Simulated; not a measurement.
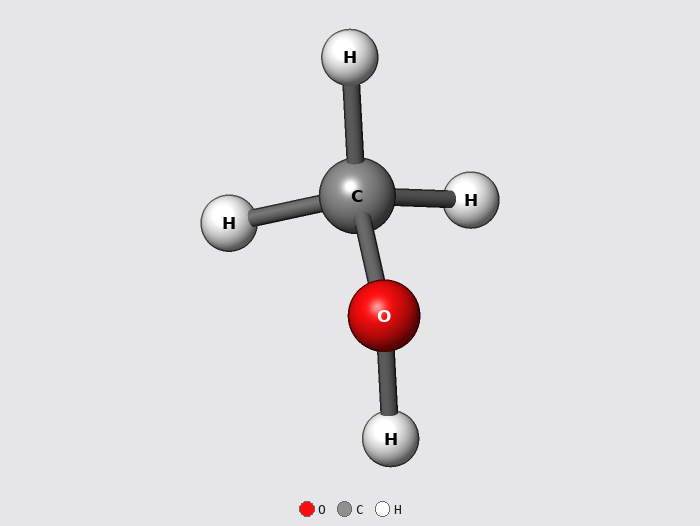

Harmonic vibrations computed with RKS PBE0-D4/def2-TZVP at a stationary point of the same level.

Minimum or transition state?

Answer. A minimum: no imaginary frequency, and the lowest mode lies at 307 cm⁻¹.

How many vibrational modes are there, and where do they lie?

Answer. 12 modes: 307, 1064, 1108, 1174, 1374, 1477, 1490, 1505, 3005, 3057, 3131, 3879 cm⁻¹.

Run time: the PBE0-D4/def2-TZVP vibrational analysis behind this (6 atoms in its input) took 6 s on 8 threads of Arm Neoverse V2. The host was shared, so the time is rough. The program was a development build.
